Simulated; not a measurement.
# AlBF2H5NO: what the fields show

The calculation's input:

```
crystal:
  periodic: [false, false, false]
  atoms:
    - { symbol: B, position_ang: [0.024826, 0.018419, -0.214558] }
    - { symbol: F, position_ang: [-0.453602, -0.910643, 0.609552] }
    - { symbol: "N", position_ang: [1.385957, 0.520082, -0.024435] }
    - { symbol: H, position_ang: [2.054537, -0.148077, 0.37899] }
    - { symbol: H, position_ang: [1.797236, 0.986497, -0.84174] }
    - { symbol: F, position_ang: [-0.740624, 0.473437, -1.206994] }
    - { symbol: O, position_ang: [-0.746612, 1.56015, 1.724474] }
    - { symbol: Al, position_ang: [1.007753, 1.894992, 1.684501] }
    - { symbol: H, position_ang: [1.956238, 1.142988, 2.736255] }
    - { symbol: H, position_ang: [1.337069, 3.356815, 1.130737] }
    - { symbol: H, position_ang: [-1.011679, 0.63764, 1.961018] }
basis:
  gaussian: { orbitals: def2-SVP }
hamiltonian:
  xc: pbe
relax:
  f_tol: 0.03
  max_steps: 50
output:
  orbitals: {}
```

Command:

```sh
dft run input.yaml --threads 4 --pin off --max-ram 5120MiB --backend cpu --events-out ev --progress --plain --runs-dir out
```

The fields are those of the run's last geometry, not of the input's.

Theory: RKS PBE/def2-SVP.

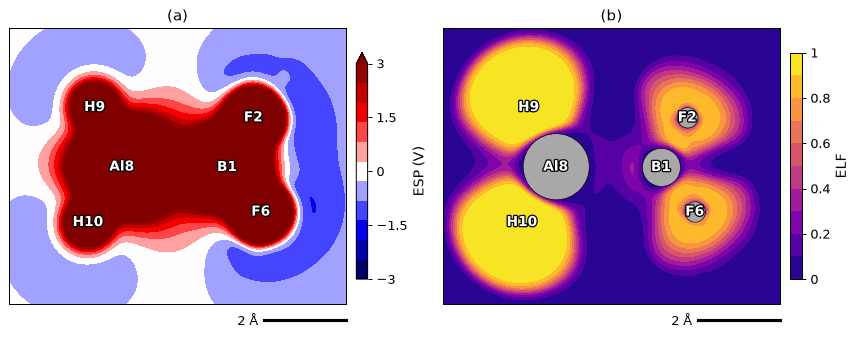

Figure 1. (a) electrostatic potential; (b) ELF on the plane of atoms H9, Al8 and H10. Grey discs cover the atomic cores in the ELF map.

Describe what can be read from this map.

The plane passes through B, F, Al and H nuclei.
B–F (1.37 Å): the ELF peaks at about 0.85 between the atoms; a polar covalent bond.
The ELF also peaks beside F6 and F2, away from the bonds: lone-pair regions.
In this plane, outside the dense part of the molecule, the potential is most negative (−1.4 V) near F6.

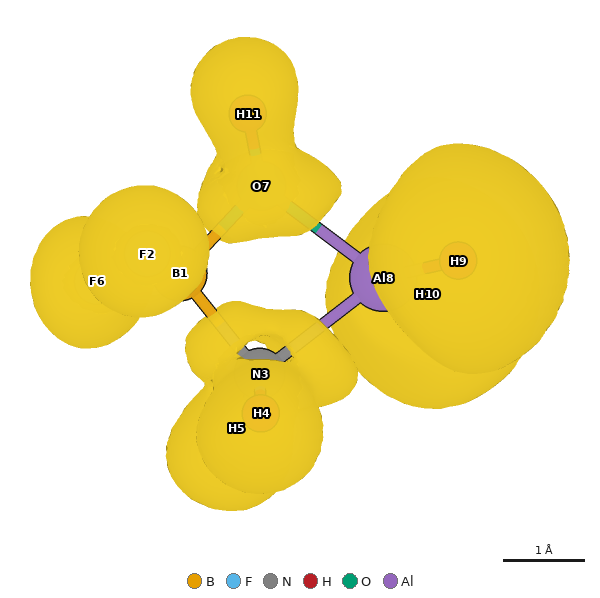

Figure 2. Isosurface of the ELF at 0.75 (yellow), seen at a tilt. Only the valence region is drawn (cores and ρ < 0.01 e/Å³ removed).

Describe the localisation domains.

The surface consists of two regions around hydrogen nuclei, two regions on F in which the atom's valence shell and bonds are merged, one joined region spread over several atoms (H, N), in which their bonds and any lone pairs are merged and one joined region spread over several atoms (H, O), in which their bonds and any lone pairs are merged.


 B–O (1.55 Å): the ELF peaks at about 0.90 between the atoms (a polar covalent bond).

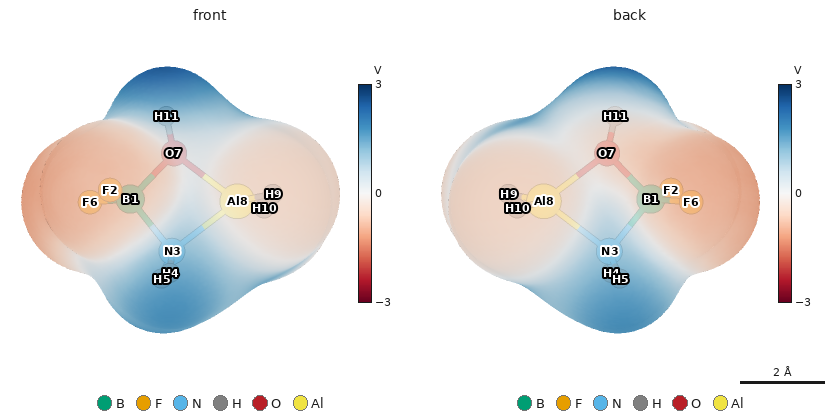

Figure 3. The electrostatic potential painted on the density surface at 0.001 e/bohr³, seen from the front and from behind; the colour scale runs from red (negative) to blue (positive).

Which sites attract a positive test charge, and which a negative one?

A positive charge is drawn to the negative regions and a negative charge to the positive ones. The most negative region (about −1.1 V) lies over F2 and F6, the most positive (about +2.4 V) over H11.

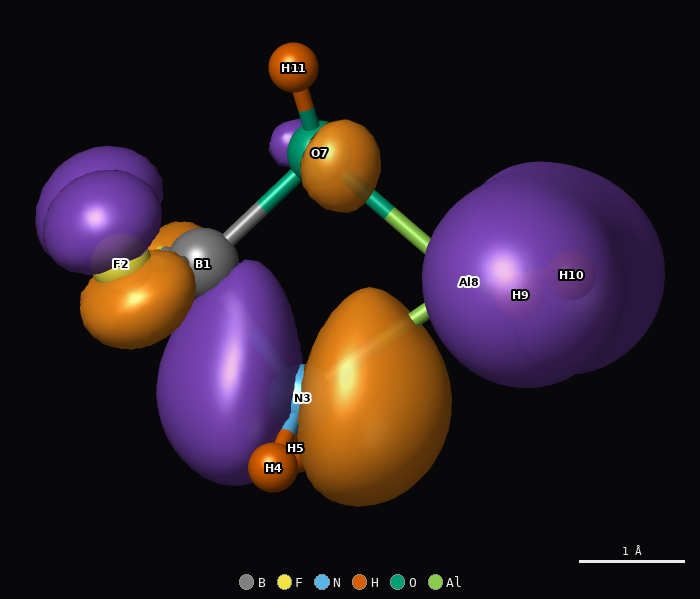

Figure 4. The HOMO−1 at ±0.1 Å⁻³ᐟ² (orange and purple are the two phases), seen at a tilt.

Where does this orbital lie, and at what energy?

It lies mainly on N3 (about 30 %), Al8 (about 20 %), H10 (about 10 %), F6 (about 10 %), H9 (about 10 %) and F2 (about 5 %). Its energy is −7.80 eV.

Run time: a run of the PBE/def2-SVP relaxation behind this (11 atoms in its input) took 21 s on 4 threads of Arm Neoverse V2, with a peak memory of 0.14 GiB. The host was shared, so the time is rough. The program was a development build.
